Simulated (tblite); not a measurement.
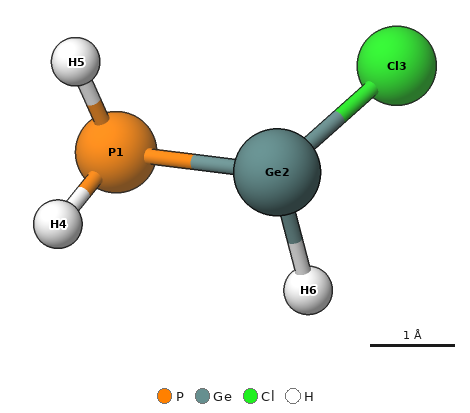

Figure 1. The input geometry (ball-and-stick view, seen on its broad side; atoms are numbered from 1 in the order of the input). Sticks mark near contacts. Bond lengths as drawn: Cl–Ge 2.28 Å, Ge–H 1.70 Å, Ge–P 2.40 Å and H–P 1.38 Å.

Run report: GePH₃Cl (charge −1), relaxed scan

The run: relaxed scan of GePH₃Cl, charge −1. Method and program: GFN2-xTB relaxed scan under a harmonic restraint, gas phase (tblite 0.8.0).

### Input file
```
{"job": {"xc": "GFN2-xTB", "basis": "xTB", "coordinate": [["t", [4, 1, 3, 0], 0.3333333333333333], ["t", [1, 3, 4, 0], 0.3333333333333333], ["t", [3, 4, 1, 0], 0.3333333333333333]], "kind": "drive"}, "charge": -1, "multiplicity": 1}
P     -1.047666    -0.621286     0.207009
Ge     0.834878     0.799749    -0.239116
Cl     2.236038    -0.777798    -1.099235
H     -1.723456     0.445408     0.767876
H     -1.641855    -0.377104    -1.019147
H      1.345184     0.533020     1.361038
```

The first line tells a small driver script what to run in tblite; the rest is the geometry in Å.

Launch command:
```bash
OMP_NUM_THREADS=1 python <driver script> task.json out
```

### Output
```
point  coordinate     E/eV
  0     54.200     -294.62762
  1     62.500     -294.41274
```

### Results in brief

```tsv
quantity	value
outcome	converged
hardware	1 CPU thread, shared host
peak memory	0.18 GiB
```

Run time: the tblite run behind this (6 atoms in its input) took 0.14 s of wall time on one thread of Arm Neoverse V1. The machine was shared with other jobs, which can slow a run.
